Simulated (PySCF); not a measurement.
## What a change does: excited-state calculation on C$_{2}$HF$_{3}$

System: C$_{2}$HF$_{3}$ (Trifluoroethylene).
Method of the first run: TDDFT HF/def2-SVPD, vertical, gas phase, core orbitals frozen in the response (PySCF 2.14.0).

The geometry comes from this level: PBE0-D3(BJ)/def2-SVP. Text and figures count atoms from 1; the logs count them from 0 in places.

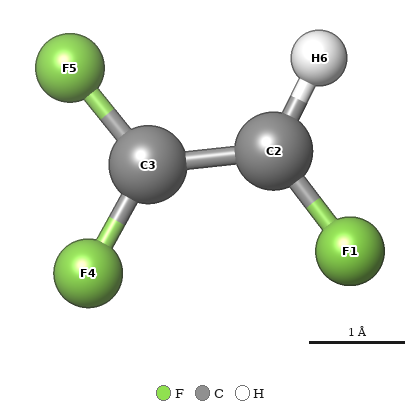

The structure as given in the input (ball-and-stick view, seen on its broad side; atoms are numbered from 1 in the order of the input). Bond lengths as drawn: C–C 1.33 Å, C–F 1.31 to 1.33 Å and C–H 1.09 Å.

**Input, the first run**
```
{"job": {"kind": "uv", "xc": "HF", "basis": "def2-SVPD", "ip": true}, "charge": 0, "multiplicity": 1}
F      1.210845     0.641000    -1.137189
C      0.598236    -0.215883    -0.328975
C     -0.525608     0.113445     0.301121
F     -1.130231     1.266883     0.199004
F     -1.153839    -0.706972     1.106747
H      1.063727    -1.194483    -0.209982
```

The first line tells a small driver script what to run in PySCF; the rest is the geometry in Å.

Launched with:
```bash
OMP_NUM_THREADS=1 python <driver script> task.json out
```

Hardware: 1 CPU thread, shared host.

**Output (the first run)**
```
final grid: 62600 points
cycle   1  E = -374.1676865183  dE =  9.927e-01  |g| = 7.789e-01  |ddm| = 2.891e+00
cycle   2  E = -374.2647673367  dE = -9.708e-02  |g| = 4.295e-01  |ddm| = 1.016e+00
cycle   3  E = -374.2968417341  dE = -3.207e-02  |g| = 6.934e-02  |ddm| = 4.157e-01
cycle   4  E = -374.2979973321  dE = -1.156e-03  |g| = 1.764e-02  |ddm| = 9.947e-02
cycle   5  E = -374.2981180932  dE = -1.208e-04  |g| = 4.356e-03  |ddm| = 3.852e-02
cycle   6  E = -374.2981280233  dE = -9.930e-06  |g| = 1.730e-03  |ddm| = 1.267e-02
cycle   7  E = -374.2981294034  dE = -1.380e-06  |g| = 5.683e-04  |ddm| = 4.216e-03
cycle   8  E = -374.2981295617  dE = -1.583e-07  |g| = 1.409e-04  |ddm| = 1.414e-03
cycle   9  E = -374.2981295734  dE = -1.176e-08  |g| = 4.584e-05  |ddm| = 3.783e-04
cycle  10  E = -374.2981295746  dE = -1.164e-09  |g| = 2.325e-05  |ddm| = 9.673e-05
cycle  11  E = -374.2981295749  dE = -2.456e-10  |g| = 4.778e-06  |ddm| = 6.146e-05
converged SCF energy = -374.2981295749

Static polarisability (au): isotropic 26.392, principal 19.703 24.571 34.900

Singlet excitations
state   eV       nm        f      main configurations
  1   7.5044    165.2   0.03005   H->L 0.54, H->L+12 0.13, H->L+1 0.09
  2   8.3062    149.3   0.02250   H->L 0.35, H->L+1 0.23, H->L+2 0.12
  3   8.4066    147.5   0.44703   H->L+3 0.89
  4   9.2917    133.4   0.00088   H->L+2 0.41, H->L+1 0.40
  5  10.5113    118.0   0.02167   H->L+4 0.34, H->L+1 0.21, H->L+12 0.19
  6  10.5890    117.1   0.01582   H->L+5 0.87
  7  11.4987    107.8   0.00018   H->L+6 0.79
  8  11.6562    106.4   0.05321   H->L+7 0.35, H->L+2 0.15, H->L+6 0.09
  9  11.8070    105.0   0.02626   H->L+4 0.45, H->L+7 0.24
 10  11.9877    103.4   0.04915   H-1->L+3 0.62, H-1->L+5 0.09

Triplet excitations (Tamm-Dancoff, eV): 4.0006 6.9326 7.7572 8.9859
Vertical ionisation energy (delta-SCF) = 9.6286 eV
```

For the second run the input was changed thus:
```diff
-"xc": "HF"
+"xc": "B3LYP"
```

How does the second run compare with the first run?

The total energies belong to different methods, so their difference says nothing on which is more stable or more accurate. The HOMO goes from −10.84 to −7.48 eV. The LUMO goes from 2.42 to 0.01 eV. The dipole moment goes from 1.47 to 1.26 D. The lowest excitation goes from 7.50 to 6.50 eV. The strongest computed line goes from 8.41 to 7.78 eV (the strongest in each run, whichever transition that is). The method changes from HF to B3LYP. The SCF takes 13 iterations against 11.

**Output (the second run)**
```
coarse grid: 6056 points
cycle   1  E = -375.9061623051  dE =  7.999e-01  |g| = 6.556e-01  |ddm| = 2.978e+00
cycle   2  E = -375.7887849345  dE =  1.174e-01  |g| = 1.062e+00  |ddm| = 1.293e+00
cycle   3  E = -375.9783111831  dE = -1.895e-01  |g| = 8.189e-02  |ddm| = 8.145e-01
cycle   4  E = -375.9790928904  dE = -7.817e-04  |g| = 5.142e-02  |ddm| = 1.076e-01
cycle   5  E = -375.9795671238  dE = -4.742e-04  |g| = 7.514e-03  |ddm| = 4.438e-02
cycle   6  E = -375.9795745155  dE = -7.392e-06  |g| = 4.204e-03  |ddm| = 9.908e-03
cycle   7  E = -375.9795784878  dE = -3.972e-06  |g| = 2.408e-04  |ddm| = 3.994e-03
final grid: 62600 points
cycle   8  E = -376.0277307542  dE = -1.972e-05  |g| = 4.189e-03  |ddm| = 4.314e-02
cycle   9  E = -376.0277262986  dE =  4.456e-06  |g| = 6.645e-03  |ddm| = 7.486e-03
cycle  10  E = -376.0277337070  dE = -7.408e-06  |g| = 2.565e-04  |ddm| = 4.622e-03
cycle  11  E = -376.0277337164  dE = -9.386e-09  |g| = 1.554e-04  |ddm| = 4.225e-04
cycle  12  E = -376.0277337214  dE = -5.096e-09  |g| = 4.694e-05  |ddm| = 1.836e-04
cycle  13  E = -376.0277337219  dE = -4.850e-10  |g| = 1.253e-05  |ddm| = 5.447e-05
converged SCF energy = -376.0277337219

Static polarisability (au): isotropic 28.460, principal 20.690 27.666 37.025

Singlet excitations
state   eV       nm        f      main configurations
  1   6.5001    190.7   0.01630   H->L+1 0.93
  2   7.1029    174.6   0.00305   H->L+2 0.91
  3   7.7776    159.4   0.33184   H->L 0.94
  4   7.8973    157.0   0.00022   H->L+3 0.97
  5   8.9912    137.9   0.00825   H->L+4 0.93
  6   9.2875    133.5   0.01443   H->L+5 0.97
  7   9.6942    127.9   0.00053   H-1->L 0.93
  8   9.7458    127.2   0.00273   H->L+6 0.94
  9  10.0587    123.3   0.02875   H->L+7 0.50, H->L+8 0.40
 10  10.1902    121.7   0.04989   H->L+8 0.55, H->L+7 0.41

Triplet excitations (Tamm-Dancoff, eV): 4.5314 6.1693 6.7541 7.6858
Vertical ionisation energy (delta-SCF) = 10.3996 eV
```

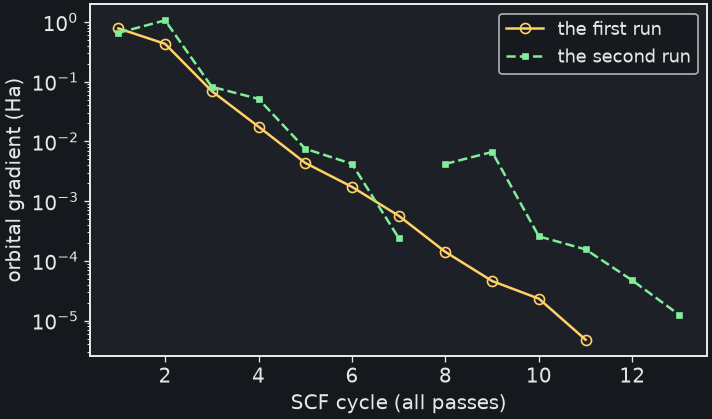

Convergence of the two runs: orbital gradient against the SCF cycle. A break in a curve parts two SCF passes (coarse and final grid). The first run takes 11 cycles in all, and the second run takes 13.

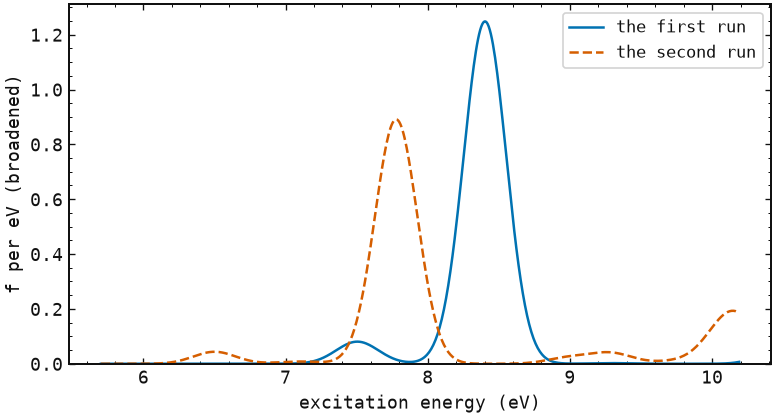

Absorption of the two runs from their computed states, each broadened by a Gaussian of 0.35 eV full width; the range ends where the shorter list of states ends.

**The two runs side by side**

```csv
quantity,the first run,the second run
outcome,converged,converged
total energy (hartree),−374.298130,−376.027734
HOMO (eV),−10.84,−7.48
LUMO (eV),2.42,0.01
dipole moment (D),1.47,1.26
lowest excitation (eV),7.50,6.50
SCF iterations,11,13
strongest computed line (eV),8.41,7.78
basis functions,117,117
wall time (shared host),2.8 s,13 s
```

Hardware used for the timed runs behind this: one thread of Arm Neoverse V1. The machines were shared with other jobs.
